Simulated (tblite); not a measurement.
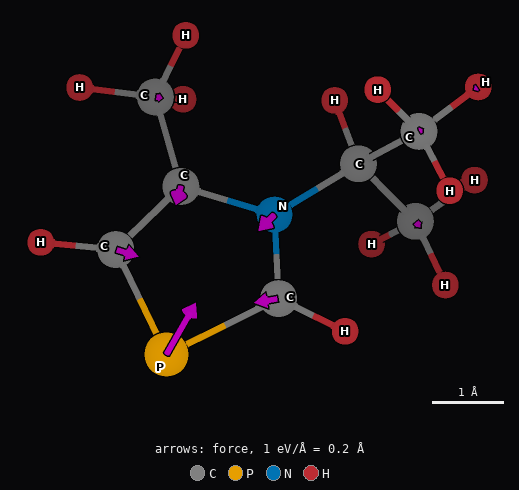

Starting geometry of C7H12NP with the computed forces as purple arrows. A ball-and-stick model, seen at a tilt.

Theory: GFN2-xTB geometry optimisation, gas phase in tblite 0.8.0. 

What follows when this structure is relaxed?

Answer. It isn't relaxed: the largest force vector, on the P atom, is 4.92 eV/Å. The final displacements follow the starting forces only in part (cosine between the two patterns 0.56). Over 29 geometry steps the energy falls by 13.1 kcal/mol. The atom that moves furthest after the best rigid fit is the P atom (0.18 Å). Largest moves by element: P 0.18 Å, H 0.10 Å, C 0.05 Å, N 0.01 Å. Among the contacts that change: C–P 1.838 → 1.711 Å, C–P 1.851 → 1.756 Å, C–N 1.399 → 1.363 Å, C–C 1.402 → 1.367 Å. Among the angles between lasting bonds that change: P–C–H 118.3° → 123.9°, C–P–C 82.6° → 87.8°, P–C–H 120.9° → 126.0°. Cost: 0.41 s on 1 thread of Arm Neoverse N1 (shared host).
